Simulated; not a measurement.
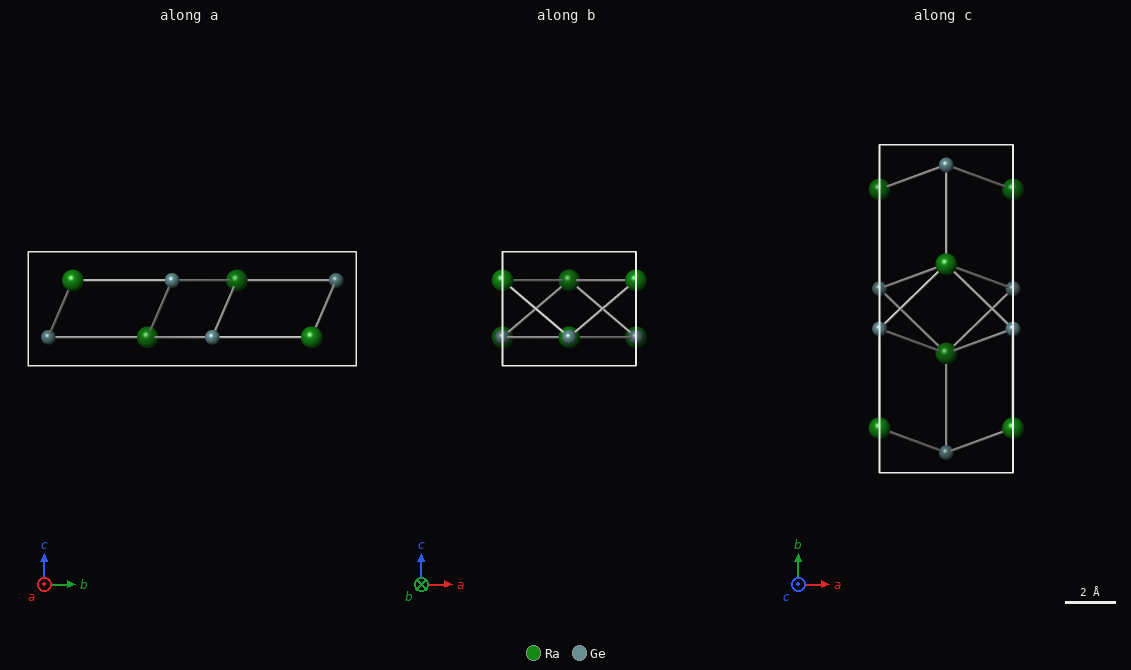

A ball-and-stick rendering, viewed along the a axis, along the b axis and along the c axis. The conventional unit cell is outlined; an atom on or near a face, edge or corner is repeated at each equivalent position.

Lattice parameters: a = 5.3503 Å, b = 13.1471 Å, c = 4.5603 Å, α = 90.000°, β = 90.000°, γ = 90.000°.

Q: Record the structure as a CIF with its space group and independent sites, with free fractional coordinates to two decimals.

A:
```cif
data_structure
_symmetry_space_group_name_H-M 'C m c m'
_symmetry_Int_Tables_number 63
_cell_length_a 5.3503
_cell_length_b 13.1471
_cell_length_c 4.5603
_cell_angle_alpha 90.000
_cell_angle_beta 90.000
_cell_angle_gamma 90.000
_cell_volume 320.78
loop_
_atom_site_label
_atom_site_type_symbol
_atom_site_symmetry_multiplicity
_atom_site_Wyckoff_symbol
_atom_site_fract_x
_atom_site_fract_y
_atom_site_fract_z
_atom_site_occupancy
Ra1 Ra 4 c 0.00 0.14 0.75 1
Ge1 Ge 4 c 0.00 0.44 0.75 1
```

The structure was taken from a structure type filled with these elements by a generator (whether the compound takes this form wasn't checked). The cell was then strained or its atoms displaced on purpose. It was set up as input for a calculation with the program.

The PBE fixed-volume relaxation behind this (4 atoms in its input) was stopped at its time limit after 1.8 min of wall time on 2 threads (processor not recorded). The program was a development build.
